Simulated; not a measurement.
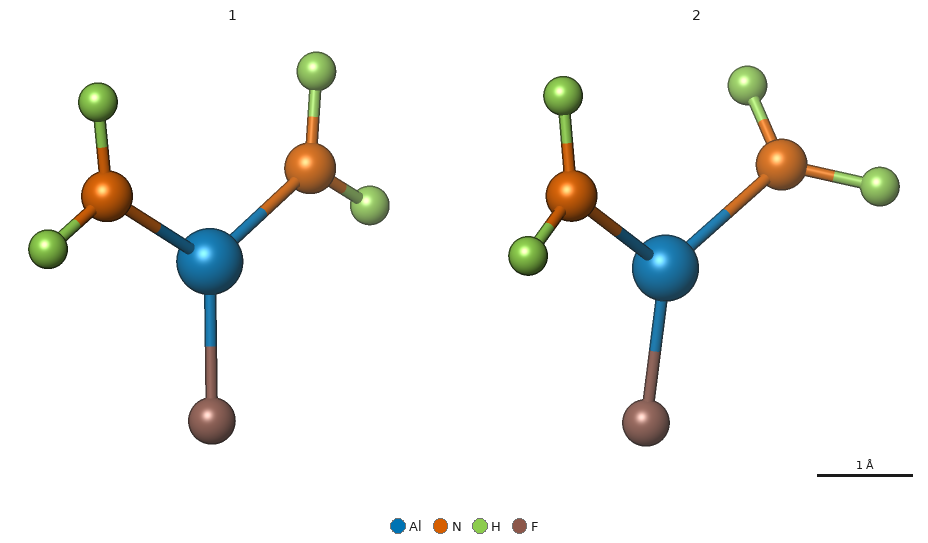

Two geometries of AlN2H4F, drawn at one scale. One is the start of a relaxation, the other its converged end. The picture is a ball-and-stick view, seen from a free direction.

These are results of an electronic-structure code, RKS revPBE/def2-SVP, not measurements. (no spin polarisation; force threshold 0.02 eV/Å; at most 40 steps)

Question: Which one is relaxed?

Answer: Structure 1 is the relaxed one. The run prepares the start of a later molecular dynamics calculation, from a guessed geometry. The energy falls by 0.805 eV in 7 accepted moves (9 points after the start). Largest force component: 2 eV/Å at the start, 0.016 eV/Å at the end. The line search rejected the trial steps at points 6, 8 of the run, counted from 0. The forces were under the threshold at step 5 (counted from 0), but the run went on from there. An H atom moves most after the best rigid fit: 0.84 Å. Largest moves by element: H 0.84 Å, F 0.43 Å, Al 0.14 Å, N 0.13 Å. Near-neighbour distances that change, for instance: Al–N 1.920 → 1.783 Å, H–N 1.060 → 1.022 Å. Among the angles between lasting bonds that change: H–N–H 120.0° → 109.9°, Al–N–H 120.0° → 126.1°, Al–N–H 120.0° → 124.0°. Among other motions, groups turn about Al–N by about 60°.

A run of the revPBE/def2-SVP relaxation behind this (8 atoms in its input) took 20 s of wall time on 2 threads of Intel Xeon Platinum 8259CL (Skylake/Cascade Lake), with a peak memory of 0.14 GiB. Launch command: `dft run input.yaml --threads 2 --pin off --max-ram 3072MiB --backend cpu --events-out ev --progress --plain --runs-dir out`. The host was shared, so the time is rough. The program was a development build.
